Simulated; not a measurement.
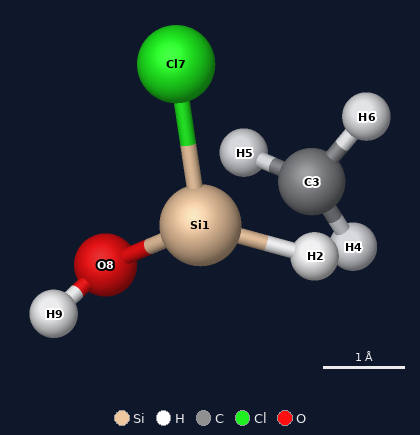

The starting structure (ball-and-stick view, seen at a tilt; atoms are numbered from 1 in the order of the input). Bond lengths as drawn: Cl–Si 2.09 Å, C–H 1.09 to 1.10 Å, H–O 0.97 Å, H–Si 1.50 Å and O–Si 1.67 Å.

# Molecular dynamics of CH5ClOSi (part 1 of 2)

CH5ClOSi, computed with RKS B3LYP-D4/6-31G*.

It belongs to a series of runs on one base structure; here: dynamics from the highest image of the converged band. Figures and captions count atoms from 1; the log counts them from 0 in places.

**Input**
```yaml
crystal:
  periodic: [false, false, false]
  atoms:
    - { symbol: Si, position_ang: [-0.303072, -0.056833, 0.605318] }
    - { symbol: H, position_ang: [0.800158, -0.133213, 1.611532] }
    - { symbol: C, position_ang: [1.907361, 0.002873, 0.395003] }
    - { symbol: H, position_ang: [2.493732, -0.784811, 0.873667] }
    - { symbol: H, position_ang: [1.823439, -0.202544, -0.678598] }
    - { symbol: H, position_ang: [2.30889, 0.996884, 0.59192] }
    - { symbol: Cl, position_ang: [-0.551192, 1.798439, -0.329009] }
    - { symbol: O, position_ang: [-0.419284, -1.295132, -0.514734] }
    - { symbol: H, position_ang: [-1.244632, -1.794964, -0.433699] }
basis:
  gaussian: { orbitals: "6-31G*" }
hamiltonian:
  xc: b3lyp
  dispersion: d4
md:
  timestep: 0.5
  n_steps: 121
  ensemble: nve
  temperature: 300.0
  initial_velocities: maxwell_boltzmann
  seed: 6489
```

Command:
```bash
dft run input.yaml --threads 1 --pin off --max-ram 2048MiB --backend cpu --events-out ev --progress --plain --runs-dir out
```

**Output**
```
Engine: dft, aarch64-unknown-linux-gnu
Functional definition: B3LYP
  parameter a0 = 0.2
  parameter ax = 0.72
  parameter ac = 0.81
  exchange = (1 - a0 - ax)*slater_x + ax*b88_x + a0*exact_x
  correlation = (1 - ac)*vwn_rpa_c + ac*lyp_c
832 factors; integrals over basis functions are off by at most 4.8e-4 eV
mean field evaluation 1: about -23555.8648 eV, gradient 6.6e1 eV
mean field evaluation 2: about -23534.7681 eV, gradient 1.1e2 eV
mean field evaluation 4: about -23564.9802 eV, gradient 5.4e0 eV
mean field evaluation 8: about -23565.0563 eV, gradient 4.8e-1 eV
mean field evaluation 16: about -23565.0569 eV, gradient 8.1e-6 eV
mean field -23565.05690348 eV, -865.9998682338 hartree, gradient 8.4e-6 eV, S^2 0.000000; 0 other end points of the search recorded, 0 dependent functions left out
the calculation of the forces begins
reference -23565.05711983 eV, -865.9998761844 hartree; 25, 25 occupied and 53, 53 virtual orbitals, 832 factors
md step     0: t =     0.00 fs  T =   300.0 K  F+E_penalty+E_count = -23565.37712457 eV  E_kin = 0.271446 eV  conserved = -23565.10567857 eV  (28 SCF iters)
these checks for a lower state are left out or cut short: starts, cluster_reference, orbital_swaps, neighbouring_geometries, increment
832 factors; integrals over basis functions are off by at most 4.8e-4 eV
mean field -23565.05023626 eV, -865.9996232178 hartree, gradient 8.9e-6 eV, S^2 0.000000; 0 other end points of the search recorded, 0 dependent functions left out
the calculation of the forces begins
reference -23565.05045234 eV, -865.9996311587 hartree; 25, 25 occupied and 53, 53 virtual orbitals, 832 factors
md step     1: t =     0.50 fs  T =   292.4 K  F+E_penalty+E_count = -23565.37007530 eV  E_kin = 0.264545 eV  conserved = -23565.10553042 eV  (31 SCF iters, 3 dispersion substeps)
[... from here on the SCF iterations and repeated set-up lines of each step are left out, up to the last step ...]
md step     2: t =     1.00 fs  T =   271.8 K  F+E_penalty+E_count = -23565.35103966 eV  E_kin = 0.245896 eV  conserved = -23565.10514358 eV  (31 SCF iters, 3 dispersion substeps)
md step     3: t =     1.50 fs  T =   244.6 K  F+E_penalty+E_count = -23565.32597641 eV  E_kin = 0.221293 eV  conserved = -23565.10468359 eV  (31 SCF iters, 3 dispersion substeps)
md step     4: t =     2.00 fs  T =   218.4 K  F+E_penalty+E_count = -23565.30197135 eV  E_kin = 0.197616 eV  conserved = -23565.10435525 eV  (30 SCF iters, 3 dispersion substeps)
md step     5: t =     2.50 fs  T =   198.8 K  F+E_penalty+E_count = -23565.28413164 eV  E_kin = 0.179849 eV  conserved = -23565.10428292 eV  (31 SCF iters, 3 dispersion substeps)
md step     6: t =     3.00 fs  T =   187.0 K  F+E_penalty+E_count = -23565.27368293 eV  E_kin = 0.169241 eV  conserved = -23565.10444234 eV  (31 SCF iters, 3 dispersion substeps)
md step     7: t =     3.50 fs  T =   180.8 K  F+E_penalty+E_count = -23565.26827709 eV  E_kin = 0.163577 eV  conserved = -23565.10469992 eV  (31 SCF iters, 3 dispersion substeps)
md step     8: t =     4.00 fs  T =   175.8 K  F+E_penalty+E_count = -23565.26396908 eV  E_kin = 0.159057 eV  conserved = -23565.10491181 eV  (31 SCF iters, 3 dispersion substeps)
md step     9: t =     4.50 fs  T =   168.5 K  F+E_penalty+E_count = -23565.25741792 eV  E_kin = 0.152421 eV  conserved = -23565.10499704 eV  (31 SCF iters, 3 dispersion substeps)
md step    10: t =     5.00 fs  T =   157.2 K  F+E_penalty+E_count = -23565.24719807 eV  E_kin = 0.142251 eV  conserved = -23565.10494748 eV  (31 SCF iters, 3 dispersion substeps)
md step    11: t =     5.50 fs  T =   142.8 K  F+E_penalty+E_count = -23565.23400301 eV  E_kin = 0.129203 eV  conserved = -23565.10479961 eV  (31 SCF iters, 3 dispersion substeps)
md step    12: t =     6.00 fs  T =   127.7 K  F+E_penalty+E_count = -23565.22011089 eV  E_kin = 0.115504 eV  conserved = -23565.10460657 eV  (25 SCF iters, 3 dispersion substeps)
md step    13: t =     6.50 fs  T =   115.1 K  F+E_penalty+E_count = -23565.20854081 eV  E_kin = 0.104116 eV  conserved = -23565.10442481 eV  (25 SCF iters, 3 dispersion substeps)
md step    14: t =     7.00 fs  T =   108.1 K  F+E_penalty+E_count = -23565.20213885 eV  E_kin = 0.097830 eV  conserved = -23565.10430901 eV  (25 SCF iters, 3 dispersion substeps)
md step    15: t =     7.50 fs  T =   108.8 K  F+E_penalty+E_count = -23565.20270367 eV  E_kin = 0.098401 eV  conserved = -23565.10430282 eV  (25 SCF iters, 3 dispersion substeps)
md step    16: t =     8.00 fs  T =   117.0 K  F+E_penalty+E_count = -23565.21031520 eV  E_kin = 0.105895 eV  conserved = -23565.10442021 eV  (26 SCF iters, 3 dispersion substeps)
md step    17: t =     8.50 fs  T =   131.0 K  F+E_penalty+E_count = -23565.22316050 eV  E_kin = 0.118536 eV  conserved = -23565.10462492 eV  (31 SCF iters, 3 dispersion substeps)
md step    18: t =     9.00 fs  T =   147.3 K  F+E_penalty+E_count = -23565.23812856 eV  E_kin = 0.133294 eV  conserved = -23565.10483413 eV  (31 SCF iters, 3 dispersion substeps)
md step    19: t =     9.50 fs  T =   162.6 K  F+E_penalty+E_count = -23565.25207996 eV  E_kin = 0.147121 eV  conserved = -23565.10495920 eV  (28 SCF iters, 3 dispersion substeps)
md step    20: t =    10.00 fs  T =   174.8 K  F+E_penalty+E_count = -23565.26315960 eV  E_kin = 0.158195 eV  conserved = -23565.10496464 eV  (31 SCF iters, 3 dispersion substeps)
md step    21: t =    10.50 fs  T =   183.9 K  F+E_penalty+E_count = -23565.27130361 eV  E_kin = 0.166412 eV  conserved = -23565.10489164 eV  (31 SCF iters, 3 dispersion substeps)
md step    22: t =    11.00 fs  T =   191.0 K  F+E_penalty+E_count = -23565.27762309 eV  E_kin = 0.172807 eV  conserved = -23565.10481583 eV  (31 SCF iters, 3 dispersion substeps)
md step    23: t =    11.50 fs  T =   197.3 K  F+E_penalty+E_count = -23565.28330212 eV  E_kin = 0.178529 eV  conserved = -23565.10477356 eV  (31 SCF iters, 3 dispersion substeps)
md step    24: t =    12.00 fs  T =   203.7 K  F+E_penalty+E_count = -23565.28905731 eV  E_kin = 0.184320 eV  conserved = -23565.10473770 eV  (31 SCF iters, 3 dispersion substeps)
md step    25: t =    12.50 fs  T =   210.9 K  F+E_penalty+E_count = -23565.29551740 eV  E_kin = 0.190857 eV  conserved = -23565.10466082 eV  (31 SCF iters, 3 dispersion substeps)
md step    26: t =    13.00 fs  T =   220.3 K  F+E_penalty+E_count = -23565.30390635 eV  E_kin = 0.199375 eV  conserved = -23565.10453172 eV  (31 SCF iters, 3 dispersion substeps)
md step    27: t =    13.50 fs  T =   234.1 K  F+E_penalty+E_count = -23565.31623693 eV  E_kin = 0.211857 eV  conserved = -23565.10438007 eV  (31 SCF iters, 3 dispersion substeps)
md step    28: t =    14.00 fs  T =   254.9 K  F+E_penalty+E_count = -23565.33489479 eV  E_kin = 0.230650 eV  conserved = -23565.10424495 eV  (31 SCF iters, 3 dispersion substeps)
md step    29: t =    14.50 fs  T =   285.0 K  F+E_penalty+E_count = -23565.36205616 eV  E_kin = 0.257909 eV  conserved = -23565.10414675 eV  (30 SCF iters, 3 dispersion substeps)
md step    30: t =    15.00 fs  T =   326.3 K  F+E_penalty+E_count = -23565.39936627 eV  E_kin = 0.295280 eV  conserved = -23565.10408604 eV  (31 SCF iters, 3 dispersion substeps)
md step    31: t =    15.50 fs  T =   380.1 K  F+E_penalty+E_count = -23565.44793647 eV  E_kin = 0.343877 eV  conserved = -23565.10405960 eV  (30 SCF iters, 3 dispersion substeps)
md step    32: t =    16.00 fs  T =   446.9 K  F+E_penalty+E_count = -23565.50843200 eV  E_kin = 0.404347 eV  conserved = -23565.10408474 eV  (30 SCF iters, 3 dispersion substeps)
md step    33: t =    16.50 fs  T =   526.8 K  F+E_penalty+E_count = -23565.58090803 eV  E_kin = 0.476685 eV  conserved = -23565.10422287 eV  (30 SCF iters, 3 dispersion substeps)
md step    34: t =    17.00 fs  T =   618.3 K  F+E_penalty+E_count = -23565.66403642 eV  E_kin = 0.559432 eV  conserved = -23565.10460426 eV  (30 SCF iters, 3 dispersion substeps)
md step    35: t =    17.50 fs  T =   716.1 K  F+E_penalty+E_count = -23565.75339159 eV  E_kin = 0.647957 eV  conserved = -23565.10543466 eV  (30 SCF iters, 3 dispersion substeps)
md step    36: t =    18.00 fs  T =   808.9 K  F+E_penalty+E_count = -23565.83878629 eV  E_kin = 0.731864 eV  conserved = -23565.10692246 eV  (30 SCF iters, 3 dispersion substeps)
md step    37: t =    18.50 fs  T =   876.2 K  F+E_penalty+E_count = -23565.90186276 eV  E_kin = 0.792834 eV  conserved = -23565.10902867 eV  (29 SCF iters, 3 dispersion substeps)
md step    38: t =    19.00 fs  T =   891.6 K  F+E_penalty+E_count = -23565.91776386 eV  E_kin = 0.806779 eV  conserved = -23565.11098465 eV  (27 SCF iters, 3 dispersion substeps)
md step    39: t =    19.50 fs  T =   836.2 K  F+E_penalty+E_count = -23565.86756878 eV  E_kin = 0.756601 eV  conserved = -23565.11096765 eV  (30 SCF iters, 3 dispersion substeps)
md step    40: t =    20.00 fs  T =   726.2 K  F+E_penalty+E_count = -23565.76434787 eV  E_kin = 0.657122 eV  conserved = -23565.10722597 eV  (29 SCF iters, 3 dispersion substeps)
md step    41: t =    20.50 fs  T =   632.7 K  F+E_penalty+E_count = -23565.67386431 eV  E_kin = 0.572520 eV  conserved = -23565.10134442 eV  (30 SCF iters, 3 dispersion substeps)
md step    42: t =    21.00 fs  T =   648.7 K  F+E_penalty+E_count = -23565.68596999 eV  E_kin = 0.586929 eV  conserved = -23565.09904125 eV  (29 SCF iters, 3 dispersion substeps)
md step    43: t =    21.50 fs  T =   807.6 K  F+E_penalty+E_count = -23565.83398460 eV  E_kin = 0.730757 eV  conserved = -23565.10322795 eV  (30 SCF iters, 3 dispersion substeps)
md step    44: t =    22.00 fs  T =  1046.2 K  F+E_penalty+E_count = -23566.05600258 eV  E_kin = 0.946584 eV  conserved = -23565.10941908 eV  (29 SCF iters, 3 dispersion substeps)
md step    45: t =    22.50 fs  T =  1263.4 K  F+E_penalty+E_count = -23566.25558857 eV  E_kin = 1.143164 eV  conserved = -23565.11242464 eV  (29 SCF iters, 3 dispersion substeps)
md step    46: t =    23.00 fs  T =  1398.4 K  F+E_penalty+E_count = -23566.37708274 eV  E_kin = 1.265302 eV  conserved = -23565.11178064 eV  (29 SCF iters, 3 dispersion substeps)
md step    47: t =    23.50 fs  T =  1446.8 K  F+E_penalty+E_count = -23566.41874327 eV  E_kin = 1.309130 eV  conserved = -23565.10961331 eV  (29 SCF iters, 3 dispersion substeps)
md step    48: t =    24.00 fs  T =  1434.4 K  F+E_penalty+E_count = -23566.40543929 eV  E_kin = 1.297834 eV  conserved = -23565.10760538 eV  (29 SCF iters, 3 dispersion substeps)
md step    49: t =    24.50 fs  T =  1389.5 K  F+E_penalty+E_count = -23566.36353490 eV  E_kin = 1.257231 eV  conserved = -23565.10630408 eV  (28 SCF iters, 3 dispersion substeps)
md step    50: t =    25.00 fs  T =  1332.4 K  F+E_penalty+E_count = -23566.31113933 eV  E_kin = 1.205544 eV  conserved = -23565.10559511 eV  (29 SCF iters, 3 dispersion substeps)
md step    51: t =    25.50 fs  T =  1274.7 K  F+E_penalty+E_count = -23566.25855538 eV  E_kin = 1.153368 eV  conserved = -23565.10518694 eV  (30 SCF iters, 3 dispersion substeps)
md step    52: t =    26.00 fs  T =  1223.7 K  F+E_penalty+E_count = -23566.21203096 eV  E_kin = 1.107196 eV  conserved = -23565.10483452 eV  (30 SCF iters, 3 dispersion substeps)
md step    53: t =    26.50 fs  T =  1185.7 K  F+E_penalty+E_count = -23566.17722912 eV  E_kin = 1.072837 eV  conserved = -23565.10439203 eV  (30 SCF iters, 3 dispersion substeps)
md step    54: t =    27.00 fs  T =  1168.7 K  F+E_penalty+E_count = -23566.16126425 eV  E_kin = 1.057439 eV  conserved = -23565.10382513 eV  (31 SCF iters, 3 dispersion substeps)
md step    55: t =    27.50 fs  T =  1182.3 K  F+E_penalty+E_count = -23566.17295618 eV  E_kin = 1.069727 eV  conserved = -23565.10322888 eV  (30 SCF iters, 3 dispersion substeps)
md step    56: t =    28.00 fs  T =  1236.2 K  F+E_penalty+E_count = -23566.22132352 eV  E_kin = 1.118510 eV  conserved = -23565.10281350 eV  (29 SCF iters, 3 dispersion substeps)
md step    57: t =    28.50 fs  T =  1337.0 K  F+E_penalty+E_count = -23566.31261768 eV  E_kin = 1.209782 eV  conserved = -23565.10283613 eV  (28 SCF iters, 3 dispersion substeps)
md step    58: t =    29.00 fs  T =  1484.3 K  F+E_penalty+E_count = -23566.44651052 eV  E_kin = 1.343014 eV  conserved = -23565.10349649 eV  (28 SCF iters, 3 dispersion substeps)
md step    59: t =    29.50 fs  T =  1666.8 K  F+E_penalty+E_count = -23566.61302325 eV  E_kin = 1.508133 eV  conserved = -23565.10489018 eV  (30 SCF iters, 3 dispersion substeps)
md step    60: t =    30.00 fs  T =  1861.4 K  F+E_penalty+E_count = -23566.79126551 eV  E_kin = 1.684224 eV  conserved = -23565.10704192 eV  (30 SCF iters, 3 dispersion substeps)
md step    61: t =    30.50 fs  T =  2033.4 K  F+E_penalty+E_count = -23566.94971530 eV  E_kin = 1.839840 eV  conserved = -23565.10987482 eV  (28 SCF iters, 3 dispersion substeps)
md step    62: t =    31.00 fs  T =  2139.4 K  F+E_penalty+E_count = -23567.04867978 eV  E_kin = 1.935768 eV  conserved = -23565.11291214 eV  (29 SCF iters, 3 dispersion substeps)
md step    63: t =    31.50 fs  T =  2138.2 K  F+E_penalty+E_count = -23567.04935399 eV  E_kin = 1.934651 eV  conserved = -23565.11470249 eV  (30 SCF iters, 3 dispersion substeps)
md step    64: t =    32.00 fs  T =  2016.0 K  F+E_penalty+E_count = -23566.93686099 eV  E_kin = 1.824129 eV  conserved = -23565.11273192 eV  (30 SCF iters, 3 dispersion substeps)
md step    65: t =    32.50 fs  T =  1822.8 K  F+E_penalty+E_count = -23566.75504194 eV  E_kin = 1.649277 eV  conserved = -23565.10576453 eV  (29 SCF iters, 3 dispersion substeps)
md step    66: t =    33.00 fs  T =  1678.0 K  F+E_penalty+E_count = -23566.61645379 eV  E_kin = 1.518268 eV  conserved = -23565.09818570 eV  (30 SCF iters, 3 dispersion substeps)
md step    67: t =    33.50 fs  T =  1697.4 K  F+E_penalty+E_count = -23566.63362280 eV  E_kin = 1.535802 eV  conserved = -23565.09782097 eV  (30 SCF iters, 3 dispersion substeps)
md step    68: t =    34.00 fs  T =  1886.3 K  F+E_penalty+E_count = -23566.81179928 eV  E_kin = 1.706726 eV  conserved = -23565.10507322 eV  (29 SCF iters, 3 dispersion substeps)
md step    69: t =    34.50 fs  T =  2134.3 K  F+E_penalty+E_count = -23567.04356101 eV  E_kin = 1.931201 eV  conserved = -23565.11236022 eV  (29 SCF iters, 3 dispersion substeps)
md step    70: t =    35.00 fs  T =  2318.1 K  F+E_penalty+E_count = -23567.21235911 eV  E_kin = 2.097475 eV  conserved = -23565.11488451 eV  (28 SCF iters, 3 dispersion substeps)
md step    71: t =    35.50 fs  T =  2379.6 K  F+E_penalty+E_count = -23567.26663643 eV  E_kin = 2.153133 eV  conserved = -23565.11350355 eV  (29 SCF iters, 3 dispersion substeps)
md step    72: t =    36.00 fs  T =  2326.2 K  F+E_penalty+E_count = -23567.21544253 eV  E_kin = 2.104825 eV  conserved = -23565.11061712 eV  (28 SCF iters, 3 dispersion substeps)
md step    73: t =    36.50 fs  T =  2196.9 K  F+E_penalty+E_count = -23567.09557112 eV  E_kin = 1.987830 eV  conserved = -23565.10774156 eV  (29 SCF iters, 3 dispersion substeps)
md step    74: t =    37.00 fs  T =  2036.0 K  F+E_penalty+E_count = -23566.94769597 eV  E_kin = 1.842224 eV  conserved = -23565.10547228 eV  (29 SCF iters, 3 dispersion substeps)
md step    75: t =    37.50 fs  T =  1880.7 K  F+E_penalty+E_count = -23566.80560975 eV  E_kin = 1.701668 eV  conserved = -23565.10394207 eV  (28 SCF iters, 3 dispersion substeps)
md step    76: t =    38.00 fs  T =  1757.0 K  F+E_penalty+E_count = -23566.69285811 eV  E_kin = 1.589784 eV  conserved = -23565.10307364 eV  (28 SCF iters, 3 dispersion substeps)
md step    77: t =    38.50 fs  T =  1680.3 K  F+E_penalty+E_count = -23566.62303390 eV  E_kin = 1.520344 eV  conserved = -23565.10269015 eV  (28 SCF iters, 3 dispersion substeps)
md step    78: t =    39.00 fs  T =  1657.3 K  F+E_penalty+E_count = -23566.60215173 eV  E_kin = 1.499533 eV  conserved = -23565.10261921 eV  (29 SCF iters, 3 dispersion substeps)
md step    79: t =    39.50 fs  T =  1689.4 K  F+E_penalty+E_count = -23566.63139345 eV  E_kin = 1.528616 eV  conserved = -23565.10277704 eV  (29 SCF iters, 3 dispersion substeps)
md step    80: t =    40.00 fs  T =  1774.2 K  F+E_penalty+E_count = -23566.70848840 eV  E_kin = 1.605296 eV  conserved = -23565.10319277 eV  (29 SCF iters, 3 dispersion substeps)
md step    81: t =    40.50 fs  T =  1904.5 K  F+E_penalty+E_count = -23566.82717930 eV  E_kin = 1.723190 eV  conserved = -23565.10398900 eV  (30 SCF iters, 3 dispersion substeps)
md step    82: t =    41.00 fs  T =  2066.6 K  F+E_penalty+E_count = -23566.97521387 eV  E_kin = 1.869875 eV  conserved = -23565.10533904 eV  (30 SCF iters, 3 dispersion substeps)
md step    83: t =    41.50 fs  T =  2237.5 K  F+E_penalty+E_count = -23567.13194012 eV  E_kin = 2.024534 eV  conserved = -23565.10740577 eV  (30 SCF iters, 3 dispersion substeps)
md step    84: t =    42.00 fs  T =  2383.3 K  F+E_penalty+E_count = -23567.26669369 eV  E_kin = 2.156495 eV  conserved = -23565.11019871 eV  (30 SCF iters, 3 dispersion substeps)
md step    85: t =    42.50 fs  T =  2461.1 K  F+E_penalty+E_count = -23567.34011052 eV  E_kin = 2.226896 eV  conserved = -23565.11321407 eV  (30 SCF iters, 3 dispersion substeps)
md step    86: t =    43.00 fs  T =  2430.1 K  F+E_penalty+E_count = -23567.31367327 eV  E_kin = 2.198799 eV  conserved = -23565.11487390 eV  (30 SCF iters, 3 dispersion substeps)
md step    87: t =    43.50 fs  T =  2279.0 K  F+E_penalty+E_count = -23567.17466433 eV  E_kin = 2.062101 eV  conserved = -23565.11256330 eV  (30 SCF iters, 3 dispersion substeps)
md step    88: t =    44.00 fs  T =  2063.4 K  F+E_penalty+E_count = -23566.97222601 eV  E_kin = 1.866982 eV  conserved = -23565.10524449 eV  (30 SCF iters, 3 dispersion substeps)
md step    89: t =    44.50 fs  T =  1907.8 K  F+E_penalty+E_count = -23566.82405538 eV  E_kin = 1.726215 eV  conserved = -23565.09784064 eV  (30 SCF iters, 3 dispersion substeps)
md step    90: t =    45.00 fs  T =  1925.0 K  F+E_penalty+E_count = -23566.84001652 eV  E_kin = 1.741783 eV  conserved = -23565.09823379 eV  (29 SCF iters, 3 dispersion substeps)
md step    91: t =    45.50 fs  T =  2108.9 K  F+E_penalty+E_count = -23567.01418874 eV  E_kin = 1.908206 eV  conserved = -23565.10598283 eV  (30 SCF iters, 3 dispersion substeps)
md step    92: t =    46.00 fs  T =  2340.5 K  F+E_penalty+E_count = -23567.23072072 eV  E_kin = 2.117695 eV  conserved = -23565.11302619 eV  (30 SCF iters, 3 dispersion substeps)
md step    93: t =    46.50 fs  T =  2497.6 K  F+E_penalty+E_count = -23567.37482727 eV  E_kin = 2.259866 eV  conserved = -23565.11496077 eV  (30 SCF iters, 3 dispersion substeps)
md step    94: t =    47.00 fs  T =  2530.3 K  F+E_penalty+E_count = -23567.40257464 eV  E_kin = 2.289448 eV  conserved = -23565.11312620 eV  (30 SCF iters, 3 dispersion substeps)
md step    95: t =    47.50 fs  T =  2453.0 K  F+E_penalty+E_count = -23567.32963268 eV  E_kin = 2.219549 eV  conserved = -23565.11008326 eV  (30 SCF iters, 3 dispersion substeps)
md step    96: t =    48.00 fs  T =  2307.9 K  F+E_penalty+E_count = -23567.19554778 eV  E_kin = 2.088272 eV  conserved = -23565.10727558 eV  (28 SCF iters, 3 dispersion substeps)
```

The B3LYP-D4/6-31G* dynamics run behind this (9 atoms in its input) took 6.9 min on one thread of Arm Neoverse V2, with a peak memory of 0.15 GiB. The host was shared, so the time is rough. The program was a development build.
